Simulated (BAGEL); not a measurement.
# PBE0/def2-SVP (density fitting with qzvpp-jkfit) run of BSiH4O2F (SMILES O[SiH2]B(O)F)

What is the energy change on altering one bond length of BSiH4O2F at PBE0/def2-SVP (density fitting with qzvpp-jkfit)? 

The results are computed with BAGEL 1.2.2.

## 1. The system as given

BSiH4O2F: 9 atoms, total charge 0, spin state singlet. As SMILES, `O[SiH2]B(O)F`. The coordinates come from a PBE0-D4/def2-TZVP relaxation. This is one conformer, not always the lowest.

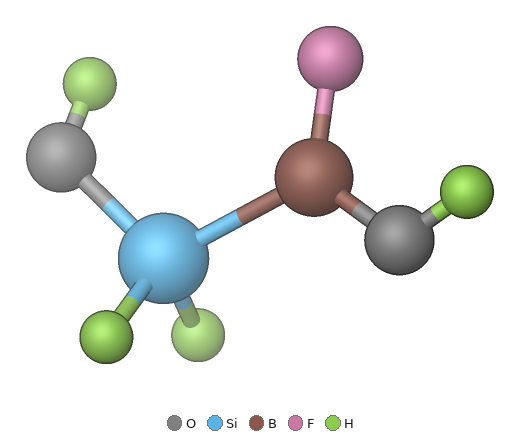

The structure, seen from a chosen angle (oxygen grey, silicon blue, boron brown, fluorine pink, hydrogen green).

## 2. A single-point energy at PBE0/def2-SVP (density fitting with qzvpp-jkfit)

The input, calc.json:

```json
{ "bagel" : [

{
  "title" : "molecule",
  "basis" : "svp",
  "df_basis" : "qzvpp-jkfit",
  "angstrom" : true,
  "geometry" : [
    { "atom" : "O", "xyz" : [       1.152500,       0.650100,       1.703000 ] },
    { "atom" : "Si", "xyz" : [       0.837600,      -0.439800,       0.500200 ] },
    { "atom" : "B", "xyz" : [      -0.701500,       0.194000,      -0.670900 ] },
    { "atom" : "O", "xyz" : [      -0.968000,      -0.381600,      -1.859000 ] },
    { "atom" : "F", "xyz" : [      -1.488500,       1.196900,      -0.250400 ] },
    { "atom" : "H", "xyz" : [       0.401000,       1.098100,       2.092900 ] },
    { "atom" : "H", "xyz" : [       2.093300,      -0.579800,      -0.278100 ] },
    { "atom" : "H", "xyz" : [       0.493300,      -1.781600,       1.056300 ] },
    { "atom" : "H", "xyz" : [      -1.731300,      -0.002600,      -2.311100 ] }
  ]
},

{
  "title" : "ks",
  "xc_func" : "pbe0",
  "charge" : 0
},

{
  "title" : "print",
  "file" : "orbitals.molden",
  "orbitals" : true
}

]}
```

Started as:

```
BAGEL_NUM_THREADS=1 BAGEL calc.json > calc.out
```

The log of the run:

```text
* using 1 threads per process

  ===============================================================
  ===============================================================

  *** Geometry ***

  { "atom" : "O", "xyz" : [      2.177909,      1.228511,      3.218204 ] },
  { "atom" : "Si", "xyz" : [      1.582835,     -0.831102,      0.945241 ] },
  { "atom" : "B", "xyz" : [     -1.325643,      0.366607,     -1.267817 ] },
  { "atom" : "O", "xyz" : [     -1.829255,     -0.721119,     -3.513001 ] },
  { "atom" : "F", "xyz" : [     -2.812857,      2.261813,     -0.473187 ] },
  { "atom" : "H", "xyz" : [      0.757780,      2.075108,      3.955008 ] },
  { "atom" : "H", "xyz" : [      3.955764,     -1.095663,     -0.525533 ] },
  { "atom" : "H", "xyz" : [      0.932202,     -3.366736,      1.996118 ] },
  { "atom" : "H", "xyz" : [     -3.271683,     -0.004913,     -4.367346 ] },

  Number of auxiliary basis functions:      506

  Since a DF basis is specified, we compute 2- and 3-index integrals:
    o Being stored without compression. Storage requirement is 0.036 GB

  Number of basis functions:       94
  Number of electrons      :       48

    * METHOD: MOLECULE                             0.19

  *** Kohn-Sham DFT ***

    * Removing 16547 points whose weight is below 1.00e-10
    * Grid points: 117607

  === Nuclear Repulsion ===
   215.3565290372

       - DIIS with orbital gradients will be used.

  === KS iteration (pbe0 / svp) ===
      0       -539.18335017          0.11893328           0.41
      1       -521.30486058          0.13930706           0.53
      2       -507.93206098          0.19170746           0.44
      3       -557.40757729          0.09124327           0.40
      4       -558.38337787          0.09923415           0.46
      5       -566.15372367          0.02113169           0.46
      6       -566.28894478          0.01732409           0.53
      7       -566.45386806          0.00356081           0.42
      8       -566.46040408          0.00158410           0.44
      9       -566.46171803          0.00045899           0.48
     10       -566.46183475          0.00006408           0.41
     11       -566.46183665          0.00003311           0.41
     12       -566.46183724          0.00000959           0.43
     13       -566.46183730          0.00000223           0.41
     14       -566.46183730          0.00000080           0.44
     15       -566.46183730          0.00000036           0.43
     16       -566.46183730          0.00000012           0.40
     17       -566.46183730          0.00000003           0.39
     18       -566.46183730          0.00000003           0.40
     19       -566.46183730          0.00000001           0.40
    * SCF iteration converged.

    * Permanent dipole moment:
           (    0.914267,    -0.202316,     0.384873) a.u.

    * METHOD: KS                                   9.26

    * METHOD: PRINT                                0.01

  ===============================================================
```

It took 9.9 s on 1 thread of Intel Xeon 6975P-C (Granite Rapids), shared host; peak memory 0.52 GiB.

## 3. The distorted shape at the same level

The input, job.json:

```json
{ "bagel": [

{
  "title": "molecule",
  "basis": "svp",
  "df_basis": "qzvpp-jkfit",
  "angstrom": true,
  "geometry": [
    { "atom": "O", "xyz": [    1.922059,    0.333196,    2.288557 ] },
    { "atom": "Si", "xyz": [    1.607159,   -0.756704,    1.085757 ] },
    { "atom": "B", "xyz": [   -0.701500,    0.194000,   -0.670900 ] },
    { "atom": "O", "xyz": [   -0.968000,   -0.381600,   -1.859000 ] },
    { "atom": "F", "xyz": [   -1.488500,    1.196900,   -0.250400 ] },
    { "atom": "H", "xyz": [    1.170559,    0.781196,    2.678457 ] },
    { "atom": "H", "xyz": [    2.862859,   -0.896704,    0.307457 ] },
    { "atom": "H", "xyz": [    1.262859,   -2.098504,    1.641857 ] },
    { "atom": "H", "xyz": [   -1.731300,   -0.002600,   -2.311100 ] }
  ]
},
{ "title": "ks", "xc_func": "pbe0" },
{ "title": "print", "file": "orbitals.molden", "orbitals": true }

]}
```

Started as:

```
BAGEL_NUM_THREADS=1 BAGEL job.json > job.out
```

The log of the run:

```text
* using 1 threads per process

  ===============================================================
  ===============================================================

  *** Geometry ***

  { "atom" : "O", "xyz" : [      3.632165,      0.629649,      4.324746 ] },
  { "atom" : "Si", "xyz" : [      3.037090,     -1.429963,      2.051783 ] },
  { "atom" : "B", "xyz" : [     -1.325643,      0.366607,     -1.267817 ] },
  { "atom" : "O", "xyz" : [     -1.829255,     -0.721119,     -3.513001 ] },
  { "atom" : "F", "xyz" : [     -2.812857,      2.261813,     -0.473187 ] },
  { "atom" : "H", "xyz" : [      2.212036,      1.476246,      5.061550 ] },
  { "atom" : "H", "xyz" : [      5.410019,     -1.694525,      0.581010 ] },
  { "atom" : "H", "xyz" : [      2.386458,     -3.965598,      3.102660 ] },
  { "atom" : "H", "xyz" : [     -3.271683,     -0.004913,     -4.367346 ] },

  Number of auxiliary basis functions:      506

  Since a DF basis is specified, we compute 2- and 3-index integrals:
    o Being stored without compression. Storage requirement is 0.036 GB

  Number of basis functions:       94
  Number of electrons      :       48

    * METHOD: MOLECULE                             0.26

  *** Kohn-Sham DFT ***

    * Removing 15043 points whose weight is below 1.00e-10
    * Grid points: 119111

  === Nuclear Repulsion ===
   190.6374350368

       - DIIS with orbital gradients will be used.

  === KS iteration (pbe0 / svp) ===
      0       -539.67558022          0.11368029           0.54
      1       -531.52366669          0.13061974           0.55
      2       -540.26902041          0.13629090           0.50
      3       -564.50449368          0.04790824           0.45
      4       -565.23408884          0.03959758           0.41
      5       -566.06954166          0.02186501           0.43
      6       -566.26773053          0.01286045           0.39
      7       -566.32539006          0.00921463           0.40
      8       -566.37361815          0.00122545           0.38
      9       -566.37453982          0.00069677           0.38
     10       -566.37498100          0.00004880           0.38
     11       -566.37498216          0.00001598           0.39
     12       -566.37498226          0.00000955           0.39
     13       -566.37498232          0.00000459           0.40
     14       -566.37498234          0.00000101           0.39
     15       -566.37498234          0.00000047           0.39
     16       -566.37498234          0.00000014           0.39
     17       -566.37498234          0.00000003           0.39
     18       -566.37498234          0.00000002           0.41
     19       -566.37498234          0.00000001           0.39
    * SCF iteration converged.

    * Permanent dipole moment:
           (    0.758814,    -0.157333,     0.219721) a.u.

    * METHOD: KS                                   8.97

    * METHOD: PRINT                                0.01

  ===============================================================
```

Wall time 9.6 s (1 thread of Intel Xeon 6975P-C (Granite Rapids), shared host); peak memory 0.52 GiB.

## 4. Summary of results

At PBE0/def2-SVP (density fitting with qzvpp-jkfit):

```
                                                          quantity          value
                                         first shape: total energy  -566.46184 Eh
                                        first shape: dipole moment         2.57 D
                                          first shape: HOMO energy       -7.99 eV
                                          first shape: LUMO energy       -0.28 eV
                                        first shape: HOMO–LUMO gap        7.71 eV
                                     distorted shape: total energy  -566.37498 Eh
                                    distorted shape: dipole moment         2.05 D
                                      distorted shape: HOMO energy       -6.49 eV
                                      distorted shape: LUMO energy       -1.25 eV
                                    distorted shape: HOMO–LUMO gap        5.24 eV
energy change with the Si2–B3 bond stretched from 2.035 to 3.053 Å       2.363 eV
```

With the Si2–B3 bond stretched from 2.035 to 3.053 Å the energy rises by 2.36 eV (55 kcal/mol). The first shape isn't relaxed at this level, so the change isn't measured from a minimum.
